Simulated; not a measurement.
# How the conductance of Ti/MgO/Al changes with thickness, part 6 of 6

Aim: the conductance of Ti/MgO/Al junctions as the barrier thickens. The lower electrode is Ti hcp(0001), the upper one Al fcc(111); the barrier is MgO rock salt(111) (O and Mg faces). In the first transport cell, after relaxation, the nearest pair of electrode and barrier is Ti–O at 1.83 Å, along the normal, at the lower face and Al–Mg at 2.95 Å, at a slant, at the upper one. All share a net of side 2.93 Å, which strains the lower electrode by +0.0 %, the upper one by +2.6 % and the barrier by -2.5 %, against typed lattice constants near PBE's. The first steps treat the bulk electrodes alone.

PBE DFT, plane waves, PAW files (the session's first sound run).

So far. Step 12 (Conductance, atomic planes in the barrier 18, gap …): G = 2.4e7 S/m² (1/G = 41719 Ω µm²), 0.18 times the step before of this kind. Apart from band edges and resonances, the largest error estimate is 65 %, from the leads' potential steps. For edges and narrow resonances that could lie between the energies solved the program puts 27334 %, while dropping every other energy moves G by 3.9 %.

## Step 15: A repeat with changed settings, 25 atoms

This step: PBE DFT, plane waves, PAW files; ballistic transmission by layer matching between semi-infinite leads; changed: output.transmission.e_range = [-80, 80], output.transmission.de = 5.

System of this step: Ti/MgO/Al. The cell holds 25 atoms: 11 Ti, 3 O, 3 Mg and 8 Al. Its edges and angles: a = 2.930 Å, b = 2.930 Å, c = 63.651 Å, α = 90.0°, β = 90.0°, γ = 120.0°. Regions: left electrode, 11 atoms (11 Ti); barrier, 6 atoms (3 O and 3 Mg); right electrode, 8 atoms (8 Al). Vacuum lies along c.

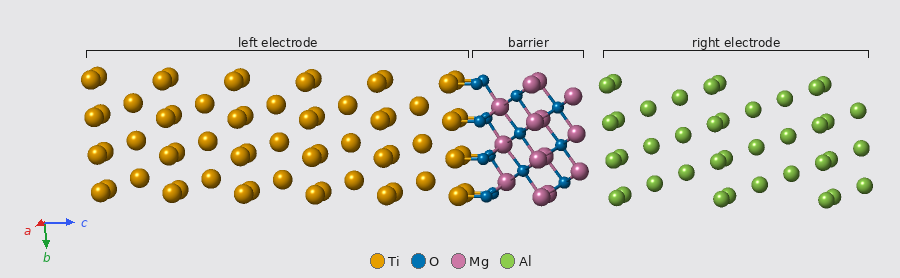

The cell of this step (titanium orange, oxygen blue, magnesium pink, aluminium green). 1×3×1 cells are drawn. Some periodic images of atoms are drawn too.

This run repeats an earlier one, its twin (the spectrum run, 6 atomic planes between the electrodes), with two settings changed (output.transmission.e_range, output.transmission.de; files written aside). The setting was drawn as a possible misstep, on purpose. Where the input is shown as a difference, that is against the step before, not the twin.

Input file input.yaml:

```yaml
crystal:
  lattice:
    - [2.93, 0.0, 0.0]
    - [-1.465, 2.5374544331, 0.0]
    - [0.0, 0.0, 63.6505917987]
  atoms:
    - { symbol: Ti, position: [0.0, 0.0, 0.1099754111] }
    - { symbol: Ti, position: [0.33333333, 0.66666667, 0.1466356917] }
    - { symbol: Ti, position: [0.0, 0.0, 0.1832959723] }
    - { symbol: Ti, position: [0.33333333, 0.66666667, 0.2199562529] }
    - { symbol: Ti, position: [0.0, 0.0, 0.2566165335] }
    - { symbol: Ti, position: [0.33333333, 0.66666667, 0.293276814] }
    - { symbol: Ti, position: [0.0, 0.0, 0.3299370946] }
    - { symbol: Ti, position: [0.33333333, 0.66666667, 0.3665973752] }
    - { symbol: Ti, position: [0.0, 0.0, 0.4032576558] }
    - { symbol: Ti, position: [0.33333333, 0.66666667, 0.4399179364] }
    - { symbol: Ti, position: [0.0, 0.0, 0.4767356897] }
    - { symbol: O, position: [0.0, 0.0, 0.5055604616] }
    - { symbol: Mg, position: [0.33333333, 0.66666667, 0.5228733067] }
    - { symbol: O, position: [0.66666667, 0.33333333, 0.5432299548] }
    - { symbol: Mg, position: [0.0, 0.0, 0.5618760916] }
    - { symbol: O, position: [0.33333333, 0.66666667, 0.5821337345] }
    - { symbol: Mg, position: [0.66666667, 0.33333333, 0.6011774784] }
    - { symbol: Al, position: [0.0, 0.0, 0.6391818493] }
    - { symbol: Al, position: [0.33333333, 0.66666667, 0.6747399857] }
    - { symbol: Al, position: [0.66666667, 0.33333333, 0.7106207529] }
    - { symbol: Al, position: [0.0, 0.0, 0.7465015201] }
    - { symbol: Al, position: [0.33333333, 0.66666667, 0.7823822873] }
    - { symbol: Al, position: [0.66666667, 0.33333333, 0.8182630545] }
    - { symbol: Al, position: [0.0, 0.0, 0.8541438217] }
    - { symbol: Al, position: [0.33333333, 0.66666667, 0.8900245889] }
kpoints:
  mp_grid: { grid: [12, 12, 1] }
scf:
  occupations: { method: fermi_dirac, width: 0.1 }
  max_iter: 150
hamiltonian:
  xc: pbe
output:
  transmission:
    kmesh: [18, 18]
    e_range: [-80, 80]
    de: 5
    leads: [[4, 6], [21, 22]]
  dos: { projected: true, e_range: [-6, 5], de: 0.05 }
  write_potential: true
  write_density: true
  volumetric_format: npy
```

Run with:

```
$ dft run input.yaml --threads 4 --pin off --max-ram 12288MiB --backend cpu --events-out ev --progress --plain --runs-dir out
```

Numbers of over 12 decimals in the logs are rounded to 6 here.

The program printed:

```text
Error: inconsistent input (output.transmission.e_range, basis.ecutwfc): energies over 52 eV from the Fermi level are not served at this cutoff: ask for nearer ones, or raise it
```

Wall time 0.06 s (4 threads of Intel Xeon Platinum 8488C (Sapphire Rapids), shared host); peak memory 0.095 GiB.

The program refused the input before any cycle.

The program's message: “Error: inconsistent input (output.transmission.e_range, basis.ecutwfc): energies over 52 eV from the Fermi level are not served at this cutoff: ask for nearer ones, or raise it”

The change that led to it: output.transmission.e_range = [-80, 80] and output.transmission.de = 5.

## Step 16: A check of the settings, 23 atoms

This step: PBE DFT, plane waves, PAW files; ballistic transmission by layer matching between semi-infinite leads; changed: accuracy = "low", kpoints.mp_grid.shift = [0.5, 0.5, 0.0].

System of this step: Ti/MgO/Al. The cell holds 23 atoms: 11 Ti, 2 O, 2 Mg and 8 Al. Cell: a = 2.930 Å, b = 2.930 Å, c = 61.174 Å, α = 90.0°, β = 90.0°, γ = 120.0°. Regions: left electrode, 11 atoms (11 Ti); barrier, 4 atoms (2 O and 2 Mg); right electrode, 8 atoms (8 Al). Vacuum lies along c.

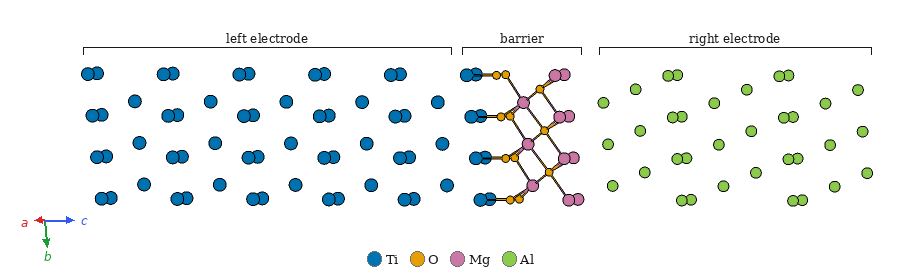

The cell of this step (titanium blue, oxygen orange, magnesium pink, aluminium green). Bonds to atoms that aren't drawn are left out. 1×3×1 cells are drawn. Some periodic images of atoms are drawn too.

This run repeats an earlier one, its twin (the conductance run, 4 atomic planes between the electrodes), with two settings changed (kpoints.mp_grid.shift, accuracy; files written aside). It is meant to test whether the SCF mesh is converged and how the run responds. Where the input is shown as a difference, that is against the step before, not the twin.

Input file input.yaml:

```yaml
crystal:
  lattice:
    - [2.93, 0.0, 0.0]
    - [-1.465, 2.5374544331, 0.0]
    - [0.0, 0.0, 61.1743432001]
  atoms:
    - { symbol: Ti, position: [0.0, 0.0, 0.1144270561] }
    - { symbol: Ti, position: [0.33333333, 0.66666667, 0.1525712916] }
    - { symbol: Ti, position: [0.0, 0.0, 0.1907155271] }
    - { symbol: Ti, position: [0.33333333, 0.66666667, 0.2288597626] }
    - { symbol: Ti, position: [0.0, 0.0, 0.2670039982] }
    - { symbol: Ti, position: [0.33333333, 0.66666667, 0.3051482337] }
    - { symbol: Ti, position: [0.0, 0.0, 0.3432924692] }
    - { symbol: Ti, position: [0.33333333, 0.66666667, 0.3814367047] }
    - { symbol: Ti, position: [0.0, 0.0, 0.4195809403] }
    - { symbol: Ti, position: [0.33333333, 0.66666667, 0.4577251758] }
    - { symbol: Ti, position: [0.0, 0.0, 0.4960332583] }
    - { symbol: O, position: [0.0, 0.0, 0.5260248151] }
    - { symbol: Mg, position: [0.33333333, 0.66666667, 0.544038459] }
    - { symbol: O, position: [0.66666667, 0.33333333, 0.5652191147] }
    - { symbol: Mg, position: [0.0, 0.0, 0.5850337218] }
    - { symbol: Al, position: [0.33333333, 0.66666667, 0.6245764544] }
    - { symbol: Al, position: [0.66666667, 0.33333333, 0.6615739326] }
    - { symbol: Al, position: [0.0, 0.0, 0.6989071011] }
    - { symbol: Al, position: [0.33333333, 0.66666667, 0.7362402697] }
    - { symbol: Al, position: [0.66666667, 0.33333333, 0.7735734382] }
    - { symbol: Al, position: [0.0, 0.0, 0.8109066068] }
    - { symbol: Al, position: [0.33333333, 0.66666667, 0.8482397754] }
    - { symbol: Al, position: [0.66666667, 0.33333333, 0.8855729439] }
kpoints:
  mp_grid: { grid: [12, 12, 1], shift: [0.5, 0.5, 0.0] }
scf:
  occupations: { method: fermi_dirac, width: 0.1 }
  max_iter: 150
hamiltonian:
  xc: pbe
output:
  transmission:
    kmesh: [36, 36]
    e_range: [-0.26, 0.27]
    de: 0.0375
    leads: [[4, 6], [19, 20]]
accuracy: low
```

The program printed:

```text
Warning: crystal.symmetry: narrowed to the stabiliser of the k-point mesh — unitary ops 6 → 2; excluded 4 operations that carry a point of the 12×12×1 mesh (shift [0.5, 0.5, 0]) off the mesh (the run samples exactly the mesh kpoints.mp_grid names, as under crystal.symmetry.detect: false, and its converged state has the mesh's symmetry, not the crystal's; ε∞, the Born charges and the force constants of a linear response (`dielectric:` by the response, `phonons.method: dfpt`) are averaged over those of the crystal's operations that the state keeps within a tolerance, where `mesh_tensors`, `unaveraged_element` or `gamma_mean_max_change_ev_ang2` stands beside them; [rest of the remark cut]
[...]
Crystal: 23 atoms, lattice volume = 454.815 Å³
Basis set: ecut = 420 eV, 8773 PW (Γ)
Bands: 117, of which v1, the nominal top of the filled ones, is band 94 counted from 1 (93 counted from 0)
Symmetry: 2 space group operations
k-points: 42 of 144 (time reversal used)
[...]
SCF iter   1: F=—  HF=-36782.925589 eV  |F-HF|=—  |Δ(HF+E_count)|=         —  Δρ=1.95e-2  dr2=3.21e2  ethr=1.77e-3  ⟨swp⟩=9.9  Hψ=22278  notcnv=0
[...]
SCF iter   9: F=-36782.283125 eV  HF=-36782.283125 eV  |F-HF|=1.39e-8  |Δ(HF+E_count)|=   1.22e-8  Δρ=1.89e-6  dr2=3.74e-8  ethr=5.32e-11  ⟨swp⟩=19.9  Hψ=15404  notcnv=0
SCF 1 converged in 9 iterations: F = -36782.283125 eV  dr2 = 3.74e-8
[...]
transmission: 1441 of 14406 steps passed
transmission: 2885 of 14406 steps passed
[...]
transmission: 14406 of 14406 steps passed
SCF converged after 9 iterations
Free energy (F): -36782.283125 eV
[...]
Internal energy: -36781.676530 eV  (E = F + TS)
E sigma→0 (E₀):  -36781.979828 eV
Entropy (-TS):   -0.606595 eV (-26.374 meV/atom)
Fermi energy:    8.043187 eV
[...]
--- Band table (eV; the first three rows and the last of 42) ---
  k-point 0: bands = [... 90 lower, 8.5047, 8.5680, 8.5718, 8.5952, 8.6363, 8.6880, 8.7072, 8.7299, ... 19 higher]
  k-point 1: bands = [... 90 lower, 8.1779, 8.2198, 8.3098, 8.3694, 8.4340, 8.5692, 8.6512, 8.7404, ... 19 higher]
  k-point 2: bands = [... 90 lower, 7.8449, 8.0127, 8.1972, 8.3434, 8.4217, 8.4438, 8.5181, 8.6272, ... 19 higher]
  k-point 41: bands = [... 90 lower, 7.2262, 7.2717, 7.2959, 7.3669, 7.5078, 8.0909, 8.2767, 8.6387, ... 19 higher]
--- Transmission ---
  basis      : 61 plane waves across, 42 finite elements along
  points     : 343, standing for a mesh of 36 x 36
[...]
filled         : 36.3 meV under the level at which it is neutral
    channels       : 6.666667e-1 a spin
[...]
slowest decay  : 0.0270 /Å at (0.2222, 0.2222)
[...]
filled         : 29.6 meV under the level at which it is neutral
    channels       : 1.324846e0 a spin
[...]
slowest decay  : 0.0234 /Å at (0.3611, 0.3333)
  junction   : crystal 0 to crystal 1, 19.14 to 45.48 Å
    transmission   : 9.696214e-3 a spin
[...]
resistance     : 1.0062e-1 Ω µm² beyond half of each lead's own
```

Wall time 5.2 min (4 threads); peak memory 2.5 GiB.

This number moved little. The conductance is 9.8e12 S/m² against 9.9e12 S/m² in the twin: no change within 1 %, at 2.7 times the CPU time.

Side by side:

```
                                           quantity   this run  sound run  difference
                                   free energy (eV)  -36782.28  -36782.34      0.0539
                                  Fermi energy (eV)     8.0432     8.0588     -0.0156
transmission at the Fermi level (a spin, zone mean)  0.0096962  0.0097284     -3.2e-5
                         channels of the upper lead     1.3248     1.3526     -0.0278
             potential step in the lower lead (meV)       13.9       14.2      -0.300
     ballistic conductance of the lower lead (S/m²)   6.806e14   6.811e14     -4.7e11
             potential step in the upper lead (meV)        4.1        8.3       -4.20
     ballistic conductance of the upper lead (S/m²)   1.384e15   1.405e15     -2.1e13
                        junction conductance (S/m²)   9.832e12   9.921e12     -9.0e10
   resistance-area product beyond the leads (Ω um²)    0.10062   0.099703      9.2e-4
```

The two runs differ clearly in the potential step in the upper lead: 4.1 meV against 8.3 meV.

## Step 17: Summary of results

| Property | Result |
| --- | --- |
| 1/G at 7.86 Å gap | 0.101 Ω um² |
| 1/G at 25.2 Å gap | 41719 Ω um² |
| decay constant β | 0.74 Å⁻¹ |

What this shows: A fit of ln G against d gives β = 0.74 Å⁻¹, and step by step the slopes are 0.84, 0.79, 0.75, 0.71, 0.70 and 0.68 Å⁻¹. They differ by more than a fifth, so the fit is an average; how much of this is a real bend and how much error of the runs wasn't traced. At the Fermi level the layers of the barrier in the wide-window run (6 planes) hold from 0.0016 to 0.057 states an eV and atom. For band edges and narrow resonances between the energies solved the program's estimate reaches 27334 %, so such features can't be ruled out. The program's largest other error estimate on these conductances is 84 %, from the leads' potential steps, in the run that gave 4.3e9 S/m². In 4 of these 7 runs a lead's potential steps by more than 25 meV, which the program flags as too much. No spin-orbit coupling, phonons, disorder or image charges enter; the interfaces are ordered, one cell wide and lattice-matched by strain. Semilocal gaps are too small, which can bring a band edge of the barrier nearer to the Fermi level than it is.

[Logs are printed without paths, hosts, clocks, repeated set-up lines and the standing remarks that a program may print on its own settings, such as how far it seeks lower states.]

[Hosts, paths, dates, database ids (printed as entryN), source tags and the programs' standing remarks are cut or masked in the printed files.]
